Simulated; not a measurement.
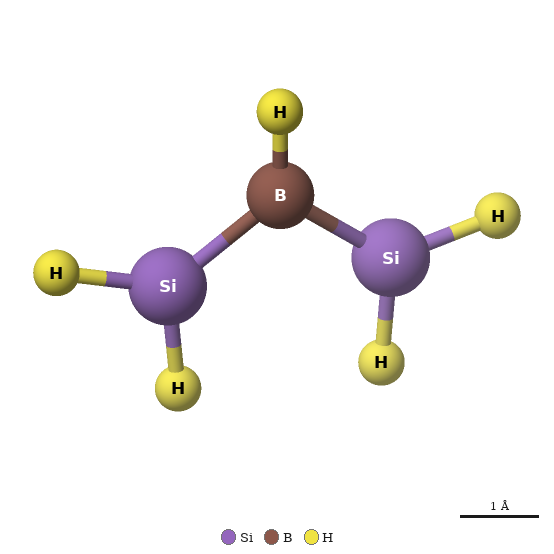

Rendered structure (ball-and-stick style).

The geometry was computed by an optimisation with PBE-D4/def2-SVP. No frequency run is at hand to confirm it as a minimum.

Description:

It has 8 atoms: 1 boron, 5 hydrogen and 2 silicon (BH5Si2). Coordination: 2 Si trigonal planar; 1 B trigonal planar.

Timing: the run behind this (8 atoms in its input) took 23 s of wall time on 2 threads of Arm Neoverse V2. The host was shared with other jobs. The program was a development build.
